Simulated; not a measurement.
## Run report: CH$_{6}$AlFO, geometry relaxation (part 2 of 2)

The same run, continued: CH$_{6}$AlFO; RKS PBE-D4/def2-SVP.

Geometry of the input (Å):
```
Al -0.4793  -0.0209  -0.1779
H  -0.4763  1.6868  -0.6358
C  0.3785  -0.4325  1.5023
F  -1.9439  -0.6734  -0.6028
H  0.0833  1.1672  -1.3929
O  0.5651  0.0883  -1.7041
H  1.3313  0.0928  1.6063
H  -0.2505  -0.1544  2.3524
H  0.5794  -1.5052  1.5863
H  0.2123  -0.2485  -2.5338
```

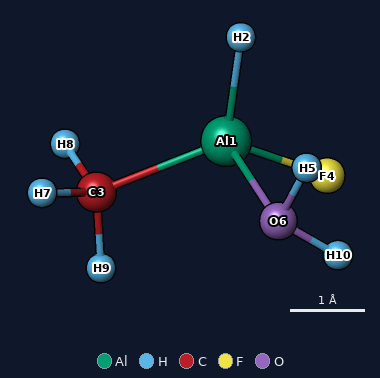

Figure 1. The geometry at step 14 of the log (ball-and-stick view, seen at a tilt; atoms are numbered from 1 in the order of the input).

### Trajectory as extended XYZ, continued
```
10
Properties=species:S:1:pos:R:3:forces:R:3 step=6 energy=-12481.21802
Al   -0.5168    0.0323   -0.1437    0.0278  -0.0932  -0.0013
H    -0.4967    1.7221   -0.6329   -0.0879  -0.1337   0.0917
C     0.3806   -0.4345    1.5124   -0.0386   0.0409   0.0633
F    -1.9606   -0.7138   -0.6150    0.0115   0.0673   0.0074
H     0.1161    1.1467   -1.4458    0.3284  -0.3801  -0.3271
O     0.5941    0.0888   -1.7128   -0.2136   0.4526   0.1385
H     1.3507    0.0914    1.6193    0.0132   0.0215   0.0010
H    -0.2475   -0.1624    2.3860    0.0148  -0.0052   0.0368
H     0.5784   -1.5249    1.5768   -0.0213  -0.0098  -0.0309
H     0.2016   -0.2458   -2.5444   -0.0343   0.0398   0.0208
10
Properties=species:S:1:pos:R:3:forces:R:3 step=7 energy=-12481.23770
Al   -0.5068    0.0235   -0.1444   -0.2157   0.0319   0.0354
H    -0.5125    1.7044   -0.6166   -0.0177  -0.1407   0.0610
C     0.3797   -0.4312    1.5229   -0.0029  -0.0261  -0.0008
F    -1.9703   -0.6987   -0.6126    0.1823   0.0463   0.0243
H     0.1346    1.1287   -1.4647    0.3578  -0.4520  -0.3709
O     0.6032    0.0905   -1.7341   -0.2784   0.5308   0.2549
H     1.3477    0.0988    1.6326    0.0148   0.0044  -0.0032
H    -0.2482   -0.1661    2.3993   -0.0097   0.0033  -0.0183
H     0.5801   -1.5212    1.5804    0.0121  -0.0212   0.0104
H     0.1924   -0.2287   -2.5628   -0.0426   0.0233   0.0071
10
Properties=species:S:1:pos:R:3:forces:R:3 step=8 energy=-12481.27504
Al   -0.4825    0.0197   -0.1309   -1.2176   0.3267   0.3505
H    -0.5674    1.6520   -0.5249    0.0678  -0.1139   0.0344
C     0.3741   -0.4164    1.5670    0.1189  -0.3111  -0.2337
F    -1.9890   -0.6739   -0.6129    0.8745   0.0200   0.1030
H     0.2188    1.0185   -1.5805    0.2527   0.7584  -0.3608
O     0.6433    0.1171   -1.8223   -0.4257  -0.5743  -0.2470
H     1.3385    0.1182    1.6865    0.0371  -0.0350  -0.0197
H    -0.2484   -0.1760    2.4552   -0.1081   0.0441  -0.1724
H     0.5734   -1.5070    1.5942    0.1301  -0.0700   0.1615
H     0.1391   -0.1524   -2.6315    0.2703  -0.0450   0.3842
10
Properties=species:S:1:pos:R:3:forces:R:3 step=9 energy=-12481.32074
Al   -0.4995    0.0310   -0.1297   -0.6382   0.2589   0.2073
H    -0.5332    1.6678   -0.5843   -0.1104   0.0261   0.2070
C     0.3761   -0.4265    1.5497    0.0751  -0.1794  -0.1192
F    -1.9663   -0.6984   -0.6159    0.4401   0.0116   0.0502
H     0.1870    1.0813   -1.5497    0.4087  -0.2350  -0.3654
O     0.6097    0.1154   -1.7698   -0.2416   0.1818  -0.0570
H     1.3454    0.1031    1.6637   -0.0109  -0.0304  -0.0068
H    -0.2488   -0.1717    2.4328   -0.0354   0.0166  -0.1069
H     0.5731   -1.5189    1.5915    0.0548   0.0035   0.0791
H     0.1563   -0.1831   -2.5883    0.0580  -0.0538   0.1116
10
Properties=species:S:1:pos:R:3:forces:R:3 step=10 energy=-12481.44928
Al   -0.5316    0.1126   -0.0838   -0.3969  -0.5205   0.1456
H    -0.5932    1.6570   -0.4942   -0.1326   0.6650   0.0374
C     0.3750   -0.4274    1.5631    0.0362  -0.1695  -0.1860
F    -1.9148   -0.7226   -0.6522    0.3786   0.0765   0.0972
H     0.2639    1.0787   -1.6844    0.4022  -0.3393  -0.2674
O     0.6123    0.1222   -1.7939   -0.1833   0.4766   0.2694
H     1.3541    0.0852    1.6764   -0.0290  -0.0236   0.0162
H    -0.2415   -0.1729    2.4520   -0.0007   0.0090  -0.0462
H     0.5545   -1.5246    1.5870    0.0208   0.0569   0.0544
H     0.1212   -0.2082   -2.5700   -0.0953  -0.2311  -0.1205
10
Properties=species:S:1:pos:R:3:forces:R:3 step=11 energy=-12481.52779
Al   -0.5701    0.2054   -0.0336   -0.1390  -1.2640  -0.0980
H    -0.6895    1.7162   -0.3897   -0.1372   0.9299  -0.0734
C     0.3746   -0.4347    1.5685   -0.0240  -0.0520  -0.2085
F    -1.8489   -0.7453   -0.6907    0.3704   0.2650   0.1874
H     0.3677    1.0798   -1.8498    0.1658   0.1248  -0.1864
O     0.6080    0.1242   -1.7914   -0.4920  -0.2067  -0.2467
H     1.3592    0.0684    1.6894   -0.0623  -0.0283   0.0320
H    -0.2347   -0.1966    2.4680    0.0528  -0.0151   0.0022
H     0.5476   -1.5351    1.5635   -0.0331   0.1380  -0.0027
H     0.0859   -0.2825   -2.5343    0.2986   0.1084   0.5942
10
Properties=species:S:1:pos:R:3:forces:R:3 step=12 energy=-12481.57739
Al   -0.6037    0.2676   -0.0110   -0.0697  -0.6502  -0.4657
H    -0.7830    1.8627   -0.3323   -0.0494  -0.1898   0.1200
C     0.3768   -0.4476    1.5483   -0.0871   0.0985  -0.1465
F    -1.7979   -0.7713   -0.7210    0.3465   0.4884   0.2750
H     0.4258    1.0909   -1.9751    0.3018  -1.4003   0.1867
O     0.5850    0.1131   -1.7384    0.0061   1.8517   0.2926
H     1.3671    0.0459    1.6747   -0.0990  -0.0271   0.0276
H    -0.2203   -0.2304    2.4626    0.1027  -0.0447   0.0212
H     0.5459   -1.5498    1.5127   -0.0875   0.2048  -0.0596
H     0.1043   -0.3811   -2.4205   -0.3644  -0.3313  -0.2513
10
Properties=species:S:1:pos:R:3:forces:R:3 step=13 energy=-12481.63255
Al   -0.5871    0.2698   -0.0205   -0.1893  -0.3524  -0.2865
H    -0.7824    1.8671   -0.3161   -0.0592  -0.1912   0.1213
C     0.3777   -0.4457    1.5430   -0.0839   0.0425  -0.1290
F    -1.7987   -0.7475   -0.7332    0.4340   0.4158   0.2181
H     0.4047    1.0547   -2.0254    0.0472   0.5471  -0.2043
O     0.5956    0.1504   -1.7275    0.1446  -0.1441   0.4955
H     1.3630    0.0501    1.6888   -0.0677  -0.0260   0.0058
H    -0.2253   -0.2500    2.4582    0.0718  -0.0342  -0.0104
H     0.5494   -1.5453    1.4886   -0.0443   0.1483  -0.0243
H     0.1029   -0.4037   -2.3560   -0.2532  -0.4058  -0.1862
10
Properties=species:S:1:pos:R:3:forces:R:3 step=14 energy=-12481.65831
Al   -0.5727    0.3028   -0.0287   -0.3023  -0.3146  -0.0184
H    -0.8321    1.8835   -0.2418   -0.0281  -0.0038   0.0290
C     0.3783   -0.4400    1.5278   -0.0718   0.0100  -0.0944
F    -1.7737   -0.7080   -0.7678    0.3975   0.2875   0.1589
H     0.4163    1.0445   -2.1166    0.1531  -0.3960   0.1510
O     0.5983    0.1682   -1.6912   -0.5880  -0.2549  -0.7998
H     1.3617    0.0515    1.6965   -0.0462  -0.0341  -0.0117
H    -0.2249   -0.2762    2.4499    0.0517  -0.0283  -0.0542
H     0.5493   -1.5367    1.4386   -0.0048   0.1109   0.0093
H     0.0994   -0.4895   -2.2668    0.4390   0.6233   0.6304
10
Properties=species:S:1:pos:R:3:forces:R:3 step=15 energy=-12481.67761
Al   -0.5963    0.3289   -0.0242   -0.0458  -0.2676   0.0951
H    -0.8787    1.9054   -0.2000    0.0006   0.0167  -0.0495
C     0.3772   -0.4288    1.4962   -0.0502   0.0277   0.0106
F    -1.7637   -0.6949   -0.7574    0.0350   0.0861  -0.0226
H     0.4842    1.0078   -2.0906    0.0798  -0.1298  -0.1025
O     0.5951    0.1302   -1.6634   -0.2736  -0.1363  -0.3551
H     1.3534    0.0724    1.6670   -0.0034  -0.0012   0.0244
H    -0.2234   -0.2979    2.4218    0.0396   0.0016   0.0509
H     0.5647   -1.5180    1.3881    0.0042   0.0183  -0.0350
H     0.0874   -0.5052   -2.2374    0.2139   0.3845   0.3836
10
Properties=species:S:1:pos:R:3:forces:R:3 step=16 energy=-12481.69477
Al   -0.6054    0.3333   -0.0115    0.0653  -0.0747  -0.0068
H    -0.8902    1.9028   -0.1993   -0.0240   0.0755   0.0005
C     0.3737   -0.4264    1.5024   -0.0468  -0.0124   0.0467
F    -1.7564   -0.6798   -0.7771   -0.0299  -0.0317  -0.0351
H     0.5253    0.9907   -2.1382    0.0234  -0.1576  -0.0009
O     0.5891    0.1333   -1.6632   -0.0678   0.0360  -0.1213
H     1.3427    0.0859    1.6791    0.0105   0.0109   0.0009
H    -0.2162   -0.3285    2.4397    0.0209  -0.0028   0.0012
H     0.5815   -1.5085    1.3655    0.0083   0.0011  -0.0120
H     0.0558   -0.5029   -2.1975    0.0399   0.1558   0.1267
10
Properties=species:S:1:pos:R:3:forces:R:3 step=17 energy=-12481.68949 accepted=F
Al   -0.5652    0.3311   -0.0273   -0.2089   0.0775   0.2416
H    -0.8860    1.9062   -0.1514    0.0519  -0.0029  -0.0826
C     0.3610   -0.4283    1.5268    0.2321   0.0447  -0.1472
F    -1.7411   -0.6703   -0.7818    0.1152  -0.0092  -0.0887
H     0.5440    0.9650   -2.2207    0.0371   0.0388   0.0298
O     0.5913    0.1317   -1.7090   -0.0584  -0.0257   0.0268
H     1.3131    0.1076    1.7367   -0.0056  -0.0115  -0.0309
H    -0.2362   -0.3585    2.4596   -0.1035  -0.0309  -0.0466
H     0.6164   -1.4963    1.3646   -0.0188  -0.0377   0.0635
H     0.0027   -0.4883   -2.1974   -0.0410  -0.0431   0.0345
10
Properties=species:S:1:pos:R:3:forces:R:3 step=18 energy=-12481.70089
Al   -0.6004    0.3363   -0.0115    0.0349   0.0327   0.0125
H    -0.8967    1.9099   -0.1885   -0.0170   0.0065   0.0094
C     0.3712   -0.4273    1.5067    0.0067  -0.0043   0.0117
F    -1.7402   -0.6805   -0.7944   -0.0129  -0.0307  -0.0349
H     0.5458    0.9749   -2.1681    0.0133  -0.0293  -0.0074
O     0.5877    0.1349   -1.6663   -0.0079  -0.0255  -0.0374
H     1.3364    0.0922    1.6883   -0.0044   0.0036  -0.0045
H    -0.2180   -0.3400    2.4449   -0.0004  -0.0077  -0.0029
H     0.5918   -1.5059    1.3604   -0.0019   0.0032   0.0002
H     0.0222   -0.4946   -2.1714   -0.0104   0.0513   0.0533
10
Properties=species:S:1:pos:R:3:forces:R:3 step=19 energy=-12481.70639
Al   -0.5937    0.3486   -0.0100    0.0226   0.0859   0.0375
H    -0.9215    1.9200   -0.1621   -0.0033  -0.0336  -0.0003
C     0.3706   -0.4245    1.5093    0.0406  -0.0091  -0.0061
F    -1.7077   -0.6773   -0.8294   -0.0182  -0.0335  -0.0282
H     0.6049    0.9403   -2.2081   -0.0121  -0.1256   0.0912
O     0.5850    0.1210   -1.6678   -0.0545   0.0153  -0.1439
H     1.3250    0.1117    1.7046   -0.0198  -0.0107  -0.0071
H    -0.2221   -0.3667    2.4477   -0.0094  -0.0072  -0.0221
H     0.6160   -1.4953    1.3416   -0.0085   0.0225   0.0114
H    -0.0567   -0.4779   -2.1258    0.0625   0.0960   0.0676
10
Properties=species:S:1:pos:R:3:forces:R:3 step=20 energy=-12481.70804
Al   -0.5886    0.3519   -0.0104    0.0157   0.0435   0.0385
H    -0.9285    1.9188   -0.1615   -0.0015  -0.0172  -0.0009
C     0.3740   -0.4230    1.5091    0.0184  -0.0002  -0.0084
F    -1.6968   -0.6780   -0.8407    0.0011  -0.0092  -0.0149
H     0.6285    0.9249   -2.2102   -0.0038  -0.0191   0.0270
O     0.5846    0.1099   -1.6698   -0.0475  -0.0284  -0.0580
H     1.3215    0.1208    1.7150   -0.0161  -0.0089  -0.0035
H    -0.2279   -0.3769    2.4421   -0.0036  -0.0050  -0.0122
H     0.6295   -1.4902    1.3363   -0.0051   0.0147   0.0050
H    -0.0965   -0.4582   -2.1098    0.0424   0.0299   0.0275
10
Properties=species:S:1:pos:R:3:forces:R:3 step=21 energy=-12481.70830
Al   -0.5836    0.3572   -0.0086    0.0079   0.0033   0.0039
H    -0.9285    1.9215   -0.1594    0.0037  -0.0021  -0.0028
C     0.3756   -0.4216    1.5100    0.0060   0.0010  -0.0052
F    -1.6882   -0.6733   -0.8457   -0.0223  -0.0129   0.0041
H     0.6276    0.9183   -2.2126    0.0023   0.0046  -0.0020
O     0.5820    0.1038   -1.6730    0.0185   0.0098  -0.0035
H     1.3186    0.1251    1.7261   -0.0075  -0.0031   0.0012
H    -0.2337   -0.3863    2.4385   -0.0006  -0.0015  -0.0058
H     0.6368   -1.4859    1.3308   -0.0008   0.0043   0.0009
H    -0.1066   -0.4587   -2.1059   -0.0071  -0.0035   0.0092
```

### Key numbers

| quantity | value |
| --- | --- |
| outcome | converged |
| total energy | −12481.7083 eV |
| mean-field energy | −12481.5675 eV |
| dispersion energy | −0.1408 eV |
| SCF solution under orbital rotations | stable |
| largest force (length of the vector) at the end | 0.026 eV/Å |
| dipole moment | 3.33 D |
| hardware | 4 threads of Arm Neoverse V2, 23 GiB of memory available, shared host |
| wall time | 19 s (CPU time 64 s) |
| peak memory | 0.45 GiB |
